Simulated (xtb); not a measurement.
**triplet C4H2O2: levels of theory compared**

Wanted: a comparison of 3 runs (GFN2-xTB, GFN0-xTB, GFN1-xTB) of triplet C4H2O2. 

The calculation is run with xtb 6.7.1.

6 further runs of the same task are left out: 6 set aside as unsound or not needed.

**1. The system as given**

C4H2O2: 8 atoms, total charge 0, spin state triplet. As SMILES of the parent species, `O=c1ccc1=O`. The coordinates come from a GFN2-xTB relaxation. That shape belongs to the parent species and isn't relaxed for this state.

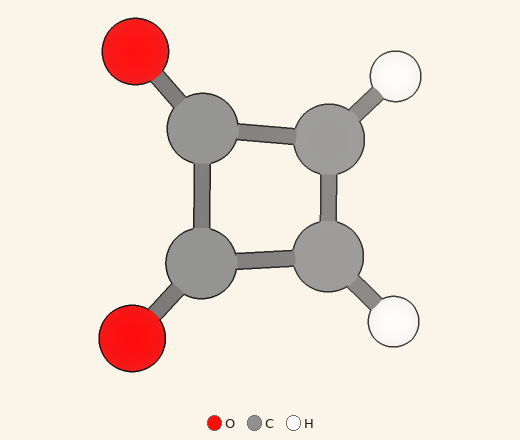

The structure, seen from a chosen angle (oxygen red, carbon grey, hydrogen white).

**2. Energy and gradient at GFN2-xTB (run 1)**

Contents of struc.xyz:

```xyz
8

O      0.93609     1.71461    -1.14226
C      0.43207     0.81631    -0.54432
C      0.85266    -0.53657    -0.07231
C     -0.33643    -0.80511     0.50862
C     -0.93986     0.50278     0.11505
O     -1.99526     1.03866     0.24727
H      1.77234    -1.08444    -0.16764
H     -0.72161    -1.64625     1.05559
```

Command:

```bash
$ xtb struc.xyz -u 2 --grad --gfn 2 > xtb.out 2> xtb.err
```

Standard output:

```text
* xtb version 6.7.1
[...]
          :  # basis functions                  26          :
[...]
          :  # electrons                        30          :
[...]
          :  Hamiltonian                  GFN2-xTB          :
[...]
          :  net charge                          0          :
          :  unpaired electrons                  2          :
[...]
   *** convergence criteria satisfied after 14 iterations ***
[...]
         ::                     SUMMARY                     ::
         :::::::::::::::::::::::::::::::::::::::::::::::::::::
         :: total energy             -17.517292763768 Eh    ::
         :: gradient norm              0.144004197278 Eh/a0 ::
         :: HOMO-LUMO gap              0.056733166094 eV    ::
         ::.................................................::
         :: SCC energy               -17.728947032266 Eh    ::
         :: -> isotropic ES            0.030220739041 Eh    ::
         :: -> anisotropic ES         -0.000224936480 Eh    ::
         :: -> anisotropic XC          0.003335084582 Eh    ::
         :: -> dispersion             -0.004552830200 Eh    ::
         :: repulsion energy           0.211654268498 Eh    ::
         :: add. restraining           0.000000000000 Eh    ::
         :: total charge              -0.000000000000 e     ::
         :::::::::::::::::::::::::::::::::::::::::::::::::::::
[...]
        16        0.7497           -0.3189779              -8.6798 (HOMO)
        17        0.2503           -0.3168930              -8.6231 (LUMO)
[...]
     #   Z          covCN         q      C6AA      α(0)
     1   8          0.856    -0.237    18.685     5.795
     2   6          3.133     0.220    23.192     7.883
     3   6          3.212    -0.061    28.826     8.738
     4   6          3.213    -0.061    28.824     8.737
     5   6          3.133     0.220    23.192     7.883
     6   8          0.856    -0.237    18.685     5.796
     7   1          0.926     0.078     1.997     2.210
     8   1          0.926     0.078     1.997     2.210
[...]
molecular dipole:
                 x           y           z       tot (Debye)
 q only:        0.359      -0.934       0.303
   full:        0.395      -1.027       0.334       2.923
molecular quadrupole (traceless):
[...]
          | TOTAL ENERGY              -17.517292763768 Eh   |
          | GRADIENT NORM               0.144004197278 Eh/α |
          | HOMO-LUMO GAP               0.056733166094 eV   |
           -------------------------------------------------
[...]
```

Standard error:

```text
normal termination of xtb
```

Run time: 0.034 s. Hardware: 1 thread of Arm Neoverse N1, shared host.

**3. Energy and gradient at GFN0-xTB (run 2)**

Contents of coord:

```
$coord angs
     0.9360900     1.7146100    -1.1422600  O
     0.4320700     0.8163100    -0.5443200  C
     0.8526600    -0.5365700    -0.0723100  C
    -0.3364300    -0.8051100     0.5086200  C
    -0.9398600     0.5027800     0.1150500  C
    -1.9952600     1.0386600     0.2472700  O
     1.7723400    -1.0844400    -0.1676400  H
    -0.7216100    -1.6462500     1.0555900  H
$end
```

Command:

```bash
$ xtb coord --gfn 0 -c 0 -u 2 --grad --json | tee out.txt
```

Standard output:

```text
* xtb version 6.7.1
[...]
          :  # basis functions                  28          :
[...]
          :  # electrons                        30          :
[...]
 Zeroth order Hamiltonian       ...        0 min,  0.000 sec ( 16.392%)
[...]
         ::                     SUMMARY                     ::
         :::::::::::::::::::::::::::::::::::::::::::::::::::::
         :: total energy             -15.907655362553 Eh    ::
         :: gradient norm              0.169517710373 Eh/a0 ::
         :: HOMO-LUMO gap              0.378131169459 eV    ::
         ::.................................................::
         :: H0 energy                -16.019807754573 Eh    ::
         :: repulsion energy           0.201963767507 Eh    ::
         :: electrostat energy        -0.063995220747 Eh    ::
         :: -> Gsolv                   0.000000000000 Eh    ::
         ::    -> Gsasa                0.000000000000 Eh    ::
         ::    -> Gshift               0.000000000000 Eh    ::
         :: dispersion energy         -0.002102177508 Eh    ::
         :: short-range corr.         -0.023713977233 Eh    ::
         :: add. restraining           0.000000000000 Eh    ::
         :: total charge              -0.000000000000 e     ::
         :::::::::::::::::::::::::::::::::::::::::::::::::::::
[...]
        16        0.9993           -0.3037561              -8.2656 (HOMO)
        17        0.0007           -0.2898600              -7.8875 (LUMO)
[...]
     #   Z          covCN         q      C6AA      α(0)
     1   8          0.856    -0.431    22.237     6.327
     2   6          3.133     0.417    20.929     7.467
     3   6          3.212    -0.173    33.510     9.398
     4   6          3.213    -0.173    33.509     9.398
     5   6          3.133     0.417    20.930     7.468
     6   8          0.856    -0.431    22.237     6.327
     7   1          0.926     0.187     1.169     1.690
     8   1          0.926     0.187     1.169     1.690
[...]
          | TOTAL ENERGY              -15.907655362553 Eh   |
          | GRADIENT NORM               0.169517710373 Eh/α |
          | HOMO-LUMO GAP               0.378131169459 eV   |
           -------------------------------------------------
[...]
```

Standard error:

```text
normal termination of xtb
```

Run time: 0.027 s. Hardware: 1 thread of Arm Neoverse N1, shared host.

**4. Energy and forces at GFN1-xTB (run 3)**

Contents of in.coord:

```
$coord angs
     0.9360900     1.7146100    -1.1422600  O
     0.4320700     0.8163100    -0.5443200  C
     0.8526600    -0.5365700    -0.0723100  C
    -0.3364300    -0.8051100     0.5086200  C
    -0.9398600     0.5027800     0.1150500  C
    -1.9952600     1.0386600     0.2472700  O
     1.7723400    -1.0844400    -0.1676400  H
    -0.7216100    -1.6462500     1.0555900  H
$end
```

Command:

```bash
$ xtb in.coord --gfn 1 --json -c 0 -u 2 --grad | tee run.log
```

Standard output:

```text
* xtb version 6.7.1
[...]
          :  # basis functions                  28          :
[...]
          :  # electrons                        30          :
[...]
          :  Hamiltonian                  GFN1-xTB          :
[...]
          :  net charge                          0          :
          :  unpaired electrons                  2          :
[...]
   *** convergence criteria satisfied after 13 iterations ***
[...]
         ::                     SUMMARY                     ::
         :::::::::::::::::::::::::::::::::::::::::::::::::::::
         :: total energy             -18.722269102921 Eh    ::
         :: gradient norm              0.173884442058 Eh/a0 ::
         :: HOMO-LUMO gap              0.103249898638 eV    ::
         ::.................................................::
         :: SCC energy               -18.932131954678 Eh    ::
         :: -> electrostatic           0.071383255544 Eh    ::
         :: repulsion energy           0.212329692093 Eh    ::
         :: dispersion energy         -0.002466840336 Eh    ::
         :: halogen bond corr.         0.000000000000 Eh    ::
         :: add. restraining           0.000000000000 Eh    ::
         :: total charge               0.000000000036 e     ::
         :::::::::::::::::::::::::::::::::::::::::::::::::::::
[...]
        16        0.8805           -0.3519579              -9.5773 (HOMO)
        17        0.1195           -0.3481635              -9.4740 (LUMO)
[...]
     #   Z sym  total        # sym  WBO       # sym  WBO       # sym  WBO
 ---------------------------------------------------------------------------
     1   8      2.163 --     2      1.790     3      0.123     6      0.106
     2   6      3.766 --     1      1.790     3      1.169     5      0.666
     3   6      3.796 --     4      1.389     2      1.169     7      0.966
                             1      0.123
     4   6      3.796 --     3      1.389     5      1.169     8      0.966
                             6      0.123
     5   6      3.766 --     6      1.790     4      1.169     2      0.666
     6   8      2.163 --     5      1.790     4      0.123     1      0.106
     7   1      0.992 --     3      0.966
     8   1      0.992 --     4      0.966
 ---------------------------------------------------------------------------
[...]
          | TOTAL ENERGY              -18.722269102921 Eh   |
          | GRADIENT NORM               0.173884442058 Eh/α |
          | HOMO-LUMO GAP               0.103249898638 eV   |
           -------------------------------------------------
[...]
```

Standard error:

```text
normal termination of xtb
```

Wall time 0.03 s (1 thread of Arm Neoverse N1, shared host).

**5. All runs side by side**

```csv
run,level,energy (Eh),dipole moment (D),HOMO energy (eV),LUMO energy (eV),wall time
1,GFN2-xTB,-17.517293,2.92,-8.68,-8.62,0.034 s
2,GFN0-xTB,-15.907655,1.93,-8.27,-7.89,0.027 s
3,GFN1-xTB,-18.722269,3.56,-9.58,-9.47,0.03 s
```

**6. Summary of results**

| quantity | value |
| --- | --- |
| run 3: total energy | -18.72227 Eh |
| run 3: dipole moment | 3.56 D |
| run 3: HOMO energy (partly filled) | -9.58 eV |
| run 3: LUMO energy | -9.47 eV |
| run 3: dispersion energy | -6.48 kJ/mol |
| run 3: largest force on an atom | 4.428 eV/Å |

What this shows: The dipole moment (its size) runs from 1.93 D (GFN0-xTB) to 3.56 D (GFN1-xTB). The two dipoles point in opposite directions. Force-field and semi-empirical energies have zeros of their own, so their totals don't compare. All runs together took 0.091 s, the longest 0.034 s.
